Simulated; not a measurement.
# Molecular dynamics of SiHBrCl2O (part 1 of 3)

- system: SiHBrCl2O
- method: RKS PBE-D4/def2-SVP

It belongs to a series of runs on one base structure; here: dynamics from the highest image of the converged band. Figures and captions count atoms from 1; the log counts them from 0 in places.

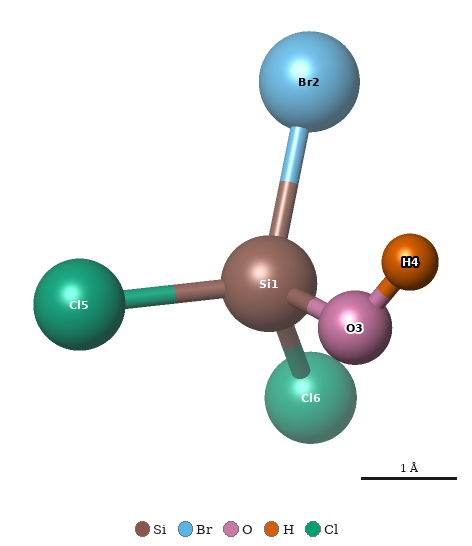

The starting structure (ball-and-stick view, seen at a tilt; atoms are numbered from 1 in the order of the input). Bond lengths as drawn: Br–Si 2.23 Å, Cl–Si 2.05 Å, H–O 0.97 Å and O–Si 1.66 Å.

**Results in brief**

| quantity | value |
| --- | --- |
| outcome | finished |
| mean temperature over the second half | 171 K |
| trajectory | 200 steps, 100 fs |
| ensemble | nve |
| temperature in the input | 300.0 K |
| time step | 0.5 fs |
| potential energy (last step) | −104990.5955 eV |
| mean-field energy (last step) | −104990.3429 eV |
| largest force (length of the vector) (last step) | 3.093 eV/Å |
| hardware | 2 threads of Arm Neoverse N1, 16 GiB of memory available, shared host |
| wall time | 9.2 min (CPU time 18 min) |
| peak memory | 0.17 GiB |

**Remarks**

So short a trajectory is not equilibrated.

**The input**
```yaml
crystal:
  periodic: [false, false, false]
  atoms:
    - { symbol: Si, position_ang: [-0.044279, 0.219052, 0.218486] }
    - { symbol: Br, position_ang: [-1.078448, 1.105974, -1.541658] }
    - { symbol: O, position_ang: [0.58949, -1.256596, -0.181381] }
    - { symbol: H, position_ang: [0.439997, -1.538401, -1.101866] }
    - { symbol: Cl, position_ang: [1.465266, 1.468552, 0.835772] }
    - { symbol: Cl, position_ang: [-1.372027, 0.001519, 1.770646] }
basis:
  gaussian: { orbitals: def2-SVP }
hamiltonian:
  xc: pbe
  dispersion: d4
md:
  timestep: 0.5
  n_steps: 200
  ensemble: nve
  temperature: 300.0
  initial_velocities: maxwell_boltzmann
  seed: 8583
```

Run as:
```bash
dft run input.yaml --threads 2 --pin off --max-ram 3072MiB --backend cpu --events-out ev --progress --plain --runs-dir out
```

**Output**
```
Engine: dft, aarch64-unknown-linux-gnu
Functional definition: PBE
  parameter kappa = 0.804
  parameter beta = 0.06672455060314922
  exchange = pbe_x(kappa = kappa, mu = beta*pi^2/3)
  correlation = pbe_c(beta = beta)
1132 factors; their error is unknown
mean field evaluation 1: about -104985.4202 eV, gradient 5.4e1 eV
mean field evaluation 2: about -104948.6360 eV, gradient 1.4e2 eV
mean field evaluation 4: about -104990.4509 eV, gradient 6.8e0 eV
mean field evaluation 8: about -104990.5587 eV, gradient 1.1e-1 eV
mean field evaluation 16: about -104990.4503 eV, gradient 6.9e-5 eV
mean field -104990.45029699 eV, -3858.3278833310 hartree, gradient 6.9e-5 eV, S^2 0.000000; 0 other end points of the search recorded, 0 dependent functions left out
the calculation of the forces begins
reference -104990.45032565 eV, -3858.3278843843 hartree; 46, 46 occupied and 59, 59 virtual orbitals, 1132 factors
md step     0: t =     0.00 fs  T =   300.0 K  F+E_penalty+E_count = -104990.70461021 eV  E_kin = 0.155112 eV  conserved = -104990.54949821 eV  (26 SCF iters)
these checks for a lower state are left out or cut short: starts, cluster_reference, orbital_swaps, neighbouring_geometries, increment
1132 factors; their error is unknown
mean field -104990.44566612 eV, -3858.3277131499 hartree, gradient 2.1e-5 eV, S^2 0.000000; 0 other end points of the search recorded, 0 dependent functions left out
the calculation of the forces begins
reference -104990.44569472 eV, -3858.3277142007 hartree; 46, 46 occupied and 59, 59 virtual orbitals, 1132 factors
md step     1: t =     0.50 fs  T =   291.3 K  F+E_penalty+E_count = -104990.69998416 eV  E_kin = 0.150607 eV  conserved = -104990.54937697 eV  (28 SCF iters)
[... from here on the SCF iterations and repeated set-up lines of each step are left out, up to the last step ...]
md step     2: t =     1.00 fs  T =   267.9 K  F+E_penalty+E_count = -104990.68749589 eV  E_kin = 0.138533 eV  conserved = -104990.54896249 eV  (28 SCF iters)
md step     3: t =     1.50 fs  T =   242.0 K  F+E_penalty+E_count = -104990.67357051 eV  E_kin = 0.125101 eV  conserved = -104990.54846972 eV  (27 SCF iters)
md step     4: t =     2.00 fs  T =   227.1 K  F+E_penalty+E_count = -104990.66566280 eV  E_kin = 0.117434 eV  conserved = -104990.54822926 eV  (28 SCF iters)
md step     5: t =     2.50 fs  T =   230.1 K  F+E_penalty+E_count = -104990.66737827 eV  E_kin = 0.118961 eV  conserved = -104990.54841679 eV  (28 SCF iters)
md step     6: t =     3.00 fs  T =   245.7 K  F+E_penalty+E_count = -104990.67592323 eV  E_kin = 0.127036 eV  conserved = -104990.54888689 eV  (26 SCF iters)
md step     7: t =     3.50 fs  T =   260.9 K  F+E_penalty+E_count = -104990.68420499 eV  E_kin = 0.134891 eV  conserved = -104990.54931367 eV  (26 SCF iters)
md step     8: t =     4.00 fs  T =   263.4 K  F+E_penalty+E_count = -104990.68563139 eV  E_kin = 0.136168 eV  conserved = -104990.54946309 eV  (27 SCF iters)
md step     9: t =     4.50 fs  T =   248.3 K  F+E_penalty+E_count = -104990.67771063 eV  E_kin = 0.128396 eV  conserved = -104990.54931469 eV  (27 SCF iters)
md step    10: t =     5.00 fs  T =   219.6 K  F+E_penalty+E_count = -104990.66254346 eV  E_kin = 0.113550 eV  conserved = -104990.54899300 eV  (27 SCF iters)
md step    11: t =     5.50 fs  T =   186.4 K  F+E_penalty+E_count = -104990.64503451 eV  E_kin = 0.096383 eV  conserved = -104990.54865195 eV  (27 SCF iters)
md step    12: t =     6.00 fs  T =   158.8 K  F+E_penalty+E_count = -104990.63051742 eV  E_kin = 0.082111 eV  conserved = -104990.54840649 eV  (27 SCF iters)
md step    13: t =     6.50 fs  T =   144.2 K  F+E_penalty+E_count = -104990.62288819 eV  E_kin = 0.074569 eV  conserved = -104990.54831872 eV  (28 SCF iters)
md step    14: t =     7.00 fs  T =   145.3 K  F+E_penalty+E_count = -104990.62355017 eV  E_kin = 0.075144 eV  conserved = -104990.54840633 eV  (28 SCF iters)
md step    15: t =     7.50 fs  T =   159.5 K  F+E_penalty+E_count = -104990.63110482 eV  E_kin = 0.082457 eV  conserved = -104990.54864786 eV  (27 SCF iters)
md step    16: t =     8.00 fs  T =   179.4 K  F+E_penalty+E_count = -104990.64172255 eV  E_kin = 0.092745 eV  conserved = -104990.54897779 eV  (27 SCF iters)
md step    17: t =     8.50 fs  T =   195.3 K  F+E_penalty+E_count = -104990.65024967 eV  E_kin = 0.100970 eV  conserved = -104990.54928007 eV  (28 SCF iters)
md step    18: t =     9.00 fs  T =   198.6 K  F+E_penalty+E_count = -104990.65209150 eV  E_kin = 0.102688 eV  conserved = -104990.54940380 eV  (27 SCF iters)
md step    19: t =     9.50 fs  T =   186.3 K  F+E_penalty+E_count = -104990.64553453 eV  E_kin = 0.096301 eV  conserved = -104990.54923332 eV  (26 SCF iters)
md step    20: t =    10.00 fs  T =   163.6 K  F+E_penalty+E_count = -104990.63339759 eV  E_kin = 0.084598 eV  conserved = -104990.54879997 eV  (28 SCF iters)
md step    21: t =    10.50 fs  T =   143.2 K  F+E_penalty+E_count = -104990.62238272 eV  E_kin = 0.074043 eV  conserved = -104990.54834007 eV  (27 SCF iters)
md step    22: t =    11.00 fs  T =   137.9 K  F+E_penalty+E_count = -104990.61944455 eV  E_kin = 0.071276 eV  conserved = -104990.54816806 eV  (27 SCF iters)
md step    23: t =    11.50 fs  T =   152.3 K  F+E_penalty+E_count = -104990.62715424 eV  E_kin = 0.078740 eV  conserved = -104990.54841467 eV  (28 SCF iters)
md step    24: t =    12.00 fs  T =   179.7 K  F+E_penalty+E_count = -104990.64180730 eV  E_kin = 0.092905 eV  conserved = -104990.54890186 eV  (27 SCF iters)
md step    25: t =    12.50 fs  T =   206.4 K  F+E_penalty+E_count = -104990.65600575 eV  E_kin = 0.106695 eV  conserved = -104990.54931081 eV  (28 SCF iters)
md step    26: t =    13.00 fs  T =   220.4 K  F+E_penalty+E_count = -104990.66337996 eV  E_kin = 0.113943 eV  conserved = -104990.54943657 eV  (26 SCF iters)
md step    27: t =    13.50 fs  T =   217.6 K  F+E_penalty+E_count = -104990.66177607 eV  E_kin = 0.112496 eV  conserved = -104990.54927964 eV  (26 SCF iters)
md step    28: t =    14.00 fs  T =   202.0 K  F+E_penalty+E_count = -104990.65342408 eV  E_kin = 0.104456 eV  conserved = -104990.54896840 eV  (26 SCF iters)
md step    29: t =    14.50 fs  T =   182.6 K  F+E_penalty+E_count = -104990.64307206 eV  E_kin = 0.094422 eV  conserved = -104990.54865040 eV  (25 SCF iters)
md step    30: t =    15.00 fs  T =   168.8 K  F+E_penalty+E_count = -104990.63569583 eV  E_kin = 0.087263 eV  conserved = -104990.54843250 eV  (25 SCF iters)
md step    31: t =    15.50 fs  T =   167.1 K  F+E_penalty+E_count = -104990.63475200 eV  E_kin = 0.086381 eV  conserved = -104990.54837145 eV  (25 SCF iters)
md step    32: t =    16.00 fs  T =   179.4 K  F+E_penalty+E_count = -104990.64121286 eV  E_kin = 0.092731 eV  conserved = -104990.54848166 eV  (26 SCF iters)
md step    33: t =    16.50 fs  T =   202.3 K  F+E_penalty+E_count = -104990.65331500 eV  E_kin = 0.104576 eV  conserved = -104990.54873920 eV  (25 SCF iters)
md step    34: t =    17.00 fs  T =   228.0 K  F+E_penalty+E_count = -104990.66697593 eV  E_kin = 0.117901 eV  conserved = -104990.54907496 eV  (25 SCF iters)
md step    35: t =    17.50 fs  T =   246.8 K  F+E_penalty+E_count = -104990.67695448 eV  E_kin = 0.127585 eV  conserved = -104990.54936963 eV  (24 SCF iters)
md step    36: t =    18.00 fs  T =   250.1 K  F+E_penalty+E_count = -104990.67878438 eV  E_kin = 0.129313 eV  conserved = -104990.54947109 eV  (24 SCF iters)
md step    37: t =    18.50 fs  T =   235.6 K  F+E_penalty+E_count = -104990.67109966 eV  E_kin = 0.121829 eV  conserved = -104990.54927083 eV  (24 SCF iters)
md step    38: t =    19.00 fs  T =   209.5 K  F+E_penalty+E_count = -104990.65716267 eV  E_kin = 0.108345 eV  conserved = -104990.54881767 eV  (24 SCF iters)
md step    39: t =    19.50 fs  T =   184.9 K  F+E_penalty+E_count = -104990.64395241 eV  E_kin = 0.095588 eV  conserved = -104990.54836482 eV  (24 SCF iters)
md step    40: t =    20.00 fs  T =   174.2 K  F+E_penalty+E_count = -104990.63829992 eV  E_kin = 0.090076 eV  conserved = -104990.54822363 eV  (27 SCF iters)
md step    41: t =    20.50 fs  T =   181.5 K  F+E_penalty+E_count = -104990.64231652 eV  E_kin = 0.093819 eV  conserved = -104990.54849722 eV  (26 SCF iters)
md step    42: t =    21.00 fs  T =   199.1 K  F+E_penalty+E_count = -104990.65190192 eV  E_kin = 0.102920 eV  conserved = -104990.54898160 eV  (25 SCF iters)
md step    43: t =    21.50 fs  T =   213.4 K  F+E_penalty+E_count = -104990.65970941 eV  E_kin = 0.110353 eV  conserved = -104990.54935613 eV  (25 SCF iters)
md step    44: t =    22.00 fs  T =   213.6 K  F+E_penalty+E_count = -104990.65990009 eV  E_kin = 0.110465 eV  conserved = -104990.54943517 eV  (26 SCF iters)
md step    45: t =    22.50 fs  T =   196.9 K  F+E_penalty+E_count = -104990.65105375 eV  E_kin = 0.101815 eV  conserved = -104990.54923906 eV  (26 SCF iters)
md step    46: t =    23.00 fs  T =   168.5 K  F+E_penalty+E_count = -104990.63603318 eV  E_kin = 0.087128 eV  conserved = -104990.54890528 eV  (26 SCF iters)
md step    47: t =    23.50 fs  T =   138.1 K  F+E_penalty+E_count = -104990.61996469 eV  E_kin = 0.071384 eV  conserved = -104990.54858111 eV  (26 SCF iters)
md step    48: t =    24.00 fs  T =   115.2 K  F+E_penalty+E_count = -104990.60793929 eV  E_kin = 0.059570 eV  conserved = -104990.54836917 eV  (25 SCF iters)
md step    49: t =    24.50 fs  T =   106.4 K  F+E_penalty+E_count = -104990.60332654 eV  E_kin = 0.055005 eV  conserved = -104990.54832166 eV  (26 SCF iters)
md step    50: t =    25.00 fs  T =   113.0 K  F+E_penalty+E_count = -104990.60688476 eV  E_kin = 0.058436 eV  conserved = -104990.54844850 eV  (26 SCF iters)
md step    51: t =    25.50 fs  T =   131.3 K  F+E_penalty+E_count = -104990.61658912 eV  E_kin = 0.067869 eV  conserved = -104990.54871997 eV  (26 SCF iters)
md step    52: t =    26.00 fs  T =   153.0 K  F+E_penalty+E_count = -104990.62814701 eV  E_kin = 0.079088 eV  conserved = -104990.54905949 eV  (25 SCF iters)
md step    53: t =    26.50 fs  T =   168.2 K  F+E_penalty+E_count = -104990.63628450 eV  E_kin = 0.086946 eV  conserved = -104990.54933814 eV  (26 SCF iters)
md step    54: t =    27.00 fs  T =   169.1 K  F+E_penalty+E_count = -104990.63680968 eV  E_kin = 0.087408 eV  conserved = -104990.54940200 eV  (26 SCF iters)
md step    55: t =    27.50 fs  T =   154.3 K  F+E_penalty+E_count = -104990.62895531 eV  E_kin = 0.079799 eV  conserved = -104990.54915608 eV  (25 SCF iters)
md step    56: t =    28.00 fs  T =   131.5 K  F+E_penalty+E_count = -104990.61667965 eV  E_kin = 0.067999 eV  conserved = -104990.54868060 eV  (25 SCF iters)
md step    57: t =    28.50 fs  T =   114.2 K  F+E_penalty+E_count = -104990.60728379 eV  E_kin = 0.059028 eV  conserved = -104990.54825601 eV  (25 SCF iters)
md step    58: t =    29.00 fs  T =   114.1 K  F+E_penalty+E_count = -104990.60716463 eV  E_kin = 0.058981 eV  conserved = -104990.54818363 eV  (25 SCF iters)
md step    59: t =    29.50 fs  T =   133.2 K  F+E_penalty+E_count = -104990.61740328 eV  E_kin = 0.068884 eV  conserved = -104990.54851975 eV  (26 SCF iters)
md step    60: t =    30.00 fs  T =   162.3 K  F+E_penalty+E_count = -104990.63295078 eV  E_kin = 0.083930 eV  conserved = -104990.54902116 eV  (25 SCF iters)
md step    61: t =    30.50 fs  T =   187.2 K  F+E_penalty+E_count = -104990.64616731 eV  E_kin = 0.096797 eV  conserved = -104990.54937023 eV  (26 SCF iters)
md step    62: t =    31.00 fs  T =   197.6 K  F+E_penalty+E_count = -104990.65156070 eV  E_kin = 0.102149 eV  conserved = -104990.54941210 eV  (28 SCF iters)
md step    63: t =    31.50 fs  T =   191.6 K  F+E_penalty+E_count = -104990.64826119 eV  E_kin = 0.099067 eV  conserved = -104990.54919384 eV  (25 SCF iters)
md step    64: t =    32.00 fs  T =   175.3 K  F+E_penalty+E_count = -104990.63947824 eV  E_kin = 0.090617 eV  conserved = -104990.54886153 eV  (25 SCF iters)
md step    65: t =    32.50 fs  T =   158.1 K  F+E_penalty+E_count = -104990.63032665 eV  E_kin = 0.081768 eV  conserved = -104990.54855862 eV  (26 SCF iters)
md step    66: t =    33.00 fs  T =   149.3 K  F+E_penalty+E_count = -104990.62557245 eV  E_kin = 0.077193 eV  conserved = -104990.54837953 eV  (25 SCF iters)
md step    67: t =    33.50 fs  T =   154.1 K  F+E_penalty+E_count = -104990.62806785 eV  E_kin = 0.079699 eV  conserved = -104990.54836910 eV  (25 SCF iters)
md step    68: t =    34.00 fs  T =   173.0 K  F+E_penalty+E_count = -104990.63798326 eV  E_kin = 0.089453 eV  conserved = -104990.54853057 eV  (25 SCF iters)
md step    69: t =    34.50 fs  T =   201.0 K  F+E_penalty+E_count = -104990.65274911 eV  E_kin = 0.103922 eV  conserved = -104990.54882698 eV  (25 SCF iters)
md step    70: t =    35.00 fs  T =   229.2 K  F+E_penalty+E_count = -104990.66769281 eV  E_kin = 0.118520 eV  conserved = -104990.54917320 eV  (26 SCF iters)
md step    71: t =    35.50 fs  T =   247.6 K  F+E_penalty+E_count = -104990.67745785 eV  E_kin = 0.128024 eV  conserved = -104990.54943353 eV  (25 SCF iters)
md step    72: t =    36.00 fs  T =   248.9 K  F+E_penalty+E_count = -104990.67815931 eV  E_kin = 0.128702 eV  conserved = -104990.54945695 eV  (26 SCF iters)
md step    73: t =    36.50 fs  T =   233.0 K  F+E_penalty+E_count = -104990.66966020 eV  E_kin = 0.120491 eV  conserved = -104990.54916901 eV  (26 SCF iters)
md step    74: t =    37.00 fs  T =   208.6 K  F+E_penalty+E_count = -104990.65654596 eV  E_kin = 0.107863 eV  conserved = -104990.54868280 eV  (25 SCF iters)
md step    75: t =    37.50 fs  T =   189.5 K  F+E_penalty+E_count = -104990.64626347 eV  E_kin = 0.097968 eV  conserved = -104990.54829512 eV  (25 SCF iters)
md step    76: t =    38.00 fs  T =   186.4 K  F+E_penalty+E_count = -104990.64465624 eV  E_kin = 0.096374 eV  conserved = -104990.54828190 eV  (26 SCF iters)
md step    77: t =    38.50 fs  T =   199.8 K  F+E_penalty+E_count = -104990.65193163 eV  E_kin = 0.103282 eV  conserved = -104990.54865010 eV  (25 SCF iters)
md step    78: t =    39.00 fs  T =   219.4 K  F+E_penalty+E_count = -104990.66255607 eV  E_kin = 0.113424 eV  conserved = -104990.54913177 eV  (26 SCF iters)
md step    79: t =    39.50 fs  T =   231.6 K  F+E_penalty+E_count = -104990.66916318 eV  E_kin = 0.119736 eV  conserved = -104990.54942706 eV  (26 SCF iters)
md step    80: t =    40.00 fs  T =   227.5 K  F+E_penalty+E_count = -104990.66705577 eV  E_kin = 0.117641 eV  conserved = -104990.54941474 eV  (26 SCF iters)
md step    81: t =    40.50 fs  T =   207.0 K  F+E_penalty+E_count = -104990.65619132 eV  E_kin = 0.107029 eV  conserved = -104990.54916238 eV  (26 SCF iters)
md step    82: t =    41.00 fs  T =   177.0 K  F+E_penalty+E_count = -104990.64031709 eV  E_kin = 0.091499 eV  conserved = -104990.54881830 eV  (26 SCF iters)
md step    83: t =    41.50 fs  T =   147.4 K  F+E_penalty+E_count = -104990.62474371 eV  E_kin = 0.076225 eV  conserved = -104990.54851848 eV  (26 SCF iters)
md step    84: t =    42.00 fs  T =   127.3 K  F+E_penalty+E_count = -104990.61419350 eV  E_kin = 0.065845 eV  conserved = -104990.54834883 eV  (27 SCF iters)
md step    85: t =    42.50 fs  T =   121.9 K  F+E_penalty+E_count = -104990.61136634 eV  E_kin = 0.063018 eV  conserved = -104990.54834795 eV  (24 SCF iters)
```
